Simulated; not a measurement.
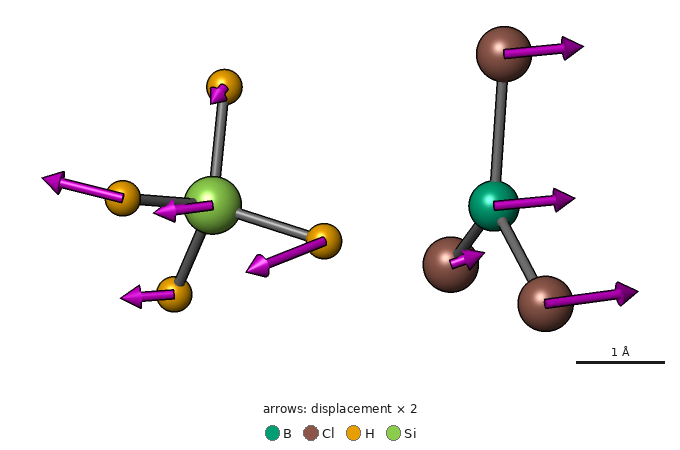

This is a relaxation of BSiH$_{4}$Cl$_{3}$. The starting structure is drawn; purple arrows show the displacements, magnified 2 times. The two geometries are superimposed by the best rigid fit.

Style: ball-and-stick. Shown at a tilt.

The run was meant to prepare an end point of a later path (reaction) calculation, from a guessed geometry; whether the relaxed structure still is that end point isn't judged here.

Level of theory: UKS PBE/def2-SVP. Settings: collinear spin; force threshold 0.03 eV/Å; at most 50 steps.

What happened in the run?

After 9 accepted moves (11 points after the start) the energy has fallen by 0.223 eV. The largest force component goes from 1.2 to 0.014 eV/Å. The line search rejected the trial steps at points 7, 10 of the run, counted from 0. The forces were under the threshold at step 6 (counted from 0), but the run went on from there. A Cl atom moves most after the best rigid fit: 0.57 Å. By element the largest moves are Cl 0.57 Å, H 0.56 Å, B 0.48 Å, Si 0.35 Å. Among the contacts that change: B–Cl 1.823 → 1.753 Å, H–Si 1.454 → 1.503 Å, H–Si 1.510 → 1.503 Å. Cost: 37 s on 4 threads of Arm Neoverse N1, with other jobs on the host, peak memory 0.19 GiB.

Limits of the set-up: the start holds two separate molecules, 2.3 Å apart at their closest, whose relative position is a soft coordinate and is computed without a dispersion correction.
